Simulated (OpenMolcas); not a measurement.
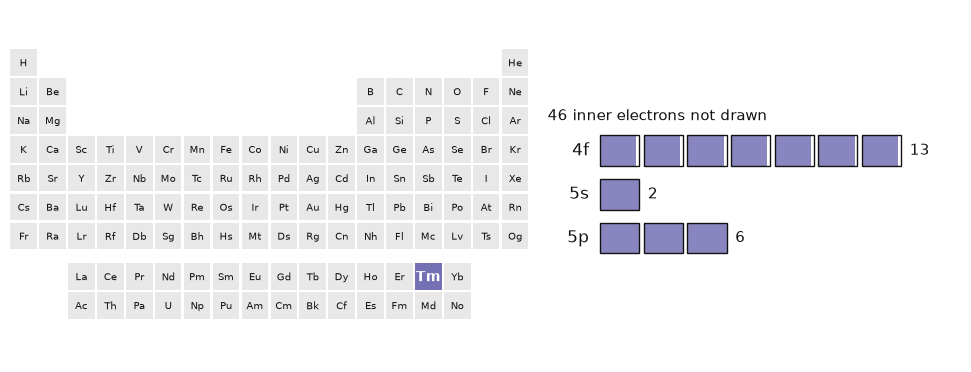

Figure 1. Left, the place of thulium in the periodic table; right, the outer shells of the leading configuration of the lowest level: a box for each of the 2l + 1 orbitals, shaded by the share of the shell that is filled, with the electron count at the right.

## Multiconfigurational calculation for Tm²⁺ complex

Tm²⁺ with 8 ligands (F; cube, 2.58 Å), neutralised by 8 outer point charges of +0.75 e, whose field is part of the energies. Computed at this level: state-averaged SS-CASPT2, IPEA shift 0.25, imaginary shift 0.1 hartree, closed shells 5s 5p of the metal and the valence shells of the ligands correlated, active space 13 electrons in the shell 4f, basis ANO-RCC-VDZP on the metal and ANO-RCC-VDZP on the ligands, DKH2 scalar Hamiltonian, spin-orbit coupling by RASSI with atomic mean-field integrals (OpenMolcas).

Input:
```
&GATEWAY
Coord
9

Tm 0.0 0.0 0.0
F 1.489564 1.489564 1.489564
F 1.489564 1.489564 -1.489564
F 1.489564 -1.489564 1.489564
F 1.489564 -1.489564 -1.489564
F -1.489564 1.489564 1.489564
F -1.489564 1.489564 -1.489564
F -1.489564 -1.489564 1.489564
F -1.489564 -1.489564 -1.489564
Basis=Tm.ANO-RCC-VDZP,F.ANO-RCC-VDZP
Group=XYZ
NoMove
AngMom=0.0 0.0 0.0
AMFI
RICD
XField
4 Angstrom 0
2.875205 2.875205 2.875205 0.750000
2.875205 2.875205 -2.875205 0.750000
2.875205 -2.875205 2.875205 0.750000
2.875205 -2.875205 -2.875205 0.750000
&SEWARD
&RASSCF
FileOrb=start.orb
Symmetry=2
Spin=2
nActEl=13 0 0
Inactive=35 32
Ras2=0 7
CIRoot=7 7 1
SDav=7
CIMx=300
Iter=150 100
PrWF=0.3
OrbListing=Nothing
MaxOrb=0
LevShft=1.0
>>> COPY $Project.JobIph JOB001
&RASSI
NrOfJobIphs=1 7
1 2 3 4 5 6 7
IphNames
JOB001
EJob
SpinOrbit
DIPRint=1.0
SOCoupling=1000.0
Subsets=2
Property=9
'ANGMOM' 1 'ANGMOM' 2 'ANGMOM' 3 'MLTPL  1' 1 'MLTPL  1' 2 'MLTPL  1' 3
'AMFI' 1 'AMFI' 2 'AMFI' 3
SOProperty=3
'ANGMOM' 1 'ANGMOM' 2 'ANGMOM' 3
>>> COPY JOB001 $Project.JobIph
&CASPT2
Multistate=7 1 2 3 4 5 6 7
NoMult
Frozen=18 13
IPEA=0.25
Imaginary=0.1
MaxIter=60
WThr=0.0 0.3 0.05
PrWF=0.5
NoMix
```

The file start.orb holds starting orbitals from an earlier step. A driver script formed the levels outside the program, from RASSI's spin-orbit matrix and the CASPT2 energies (for multi-state variants, the effective Hamiltonian), averaged over the components of each term or state. The log and the time are those of the CASPT2 step.

Hardware: 1 thread of Arm Neoverse V2, 24 GiB of memory available, shared host.

Run as:
```bash
OMP_NUM_THREADS=1 MOLCAS_MEM=2457 MOLCAS_PROJECT=a pymolcas a.inp > a.log  # once for each step of the input, in one work folder
```

Output (extracts):
```
--- CASPT2 ---
Orbital specifications:
      -----------------------

      Symmetry species                           1   2
                                                ag  au
      Frozen orbitals                           18  13
      Inactive orbitals                         17  19
      Active orbitals                            0   7
      Secondary orbitals                        57  49
      Deleted orbitals                           0   0
      Number of basis functions                 92  88
Type of calculation                        SS-CASPT2
      Fock operator                              state-specific
      IPEA shift                                 0.25
      Real shift                                 0.00
      Imaginary shift                            0.10
      The input orbitals will be transformed to quasi-canonical
Reference energy:      -14353.5910944608
      E2 (Non-variational):      -2.7904227865
      Shift correction:          -0.0017791903
      E2 (Variational):          -2.7922019767
      Total energy:          -14356.3832964376
      Residual norm:              0.0000000703
      Reference weight:           0.61632
      Contributions to the CASPT2 correlation energy
      Active & Virtual Only:         -0.5649328318
      One Inactive Excited:          -0.3258360742
      Two Inactive Excited:          -1.8996538805
Reference energy:      -14353.5897485614
      E2 (Non-variational):      -2.7903749231
      Shift correction:          -0.0017815180
      E2 (Variational):          -2.7921564411
      Total energy:          -14356.3819050026
      Residual norm:              0.0000000942
      Reference weight:           0.61627
      Contributions to the CASPT2 correlation energy
      Active & Virtual Only:         -0.5648176942
      One Inactive Excited:          -0.3259880089
      Two Inactive Excited:          -1.8995692200
::    CASPT2 Root  1     Total energy: -14356.38329644
::    CASPT2 Root  2     Total energy: -14356.38190500
::    CASPT2 Root  3     Total energy: -14356.38200873
::    CASPT2 Root  4     Total energy: -14356.38201154
::    CASPT2 Root  5     Total energy: -14356.38168802
::    CASPT2 Root  6     Total energy: -14356.38167751
::    CASPT2 Root  7     Total energy: -14356.38173042
```

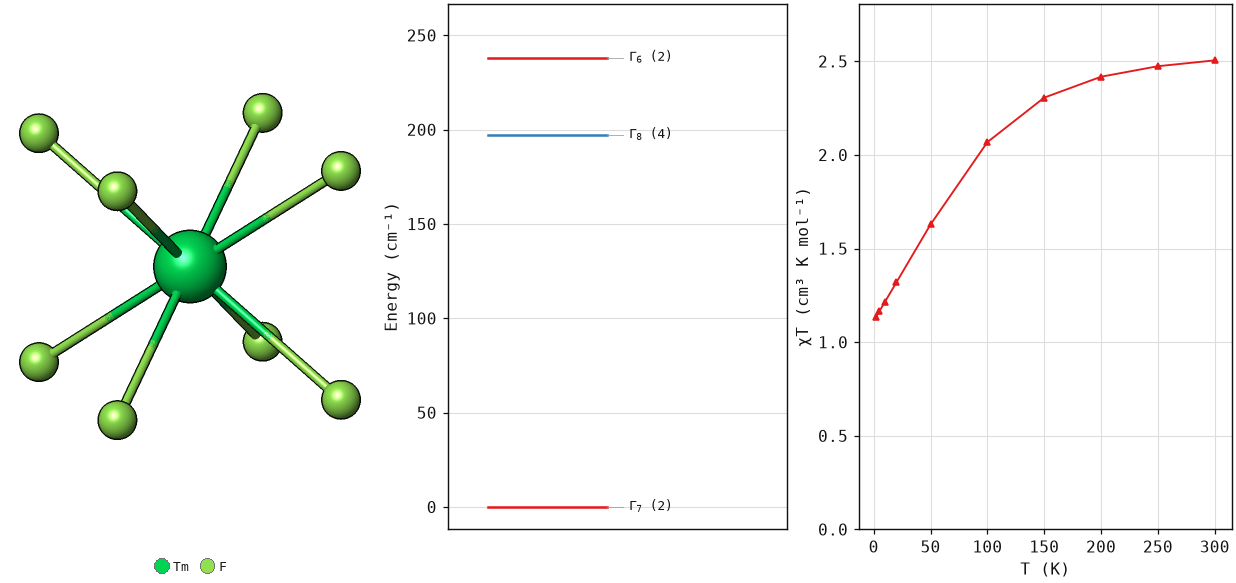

Figure 2. Tm²⁺ (4f¹³) with 8 ligands, F⁻, at 2.58 Å (arrangement: cube, Oh), neutralised by outer point charges of +0.75 e, and its levels and susceptibility. Labels give the representation in O, Td, D4 or D3 as the site allows (double group for half-integer spin) where it could be assigned and, in brackets, the degeneracy; spin-free states, where drawn, share the zero of the spin-orbit levels. Powder susceptibility by Van Vleck's formula. The ground level is Γ₇, a Kramers doublet, 100 % from states of spin multiplicity 2. Its principal g values are 3.45, 3.45 and 3.45, isotropic. The next level lies at 197 cm⁻¹ (Γ₈). The lowest J multiplet spreads over 238 cm⁻¹. χT is 1.13 cm³ K mol⁻¹ at 2 K and 2.51 at 300 K, an effective moment of 4.48 μB.

Results in brief:

```
                                 quantity                 value
                                  outcome             converged
      energy of the lowest spin-free term  −14356.38330 hartree
    energy of the lowest spin-orbit level  −14356.40001 hartree
                CASPT2 correlation energy       −2.7922 hartree
largest spread among components of a term             23.4 cm⁻¹
                  lowest reference weight                 0.616
                                wall time                  46 s
                              peak memory               0.6 GiB
```

Notes:

To bear in mind: distances are set from ionic radii, not optimised.
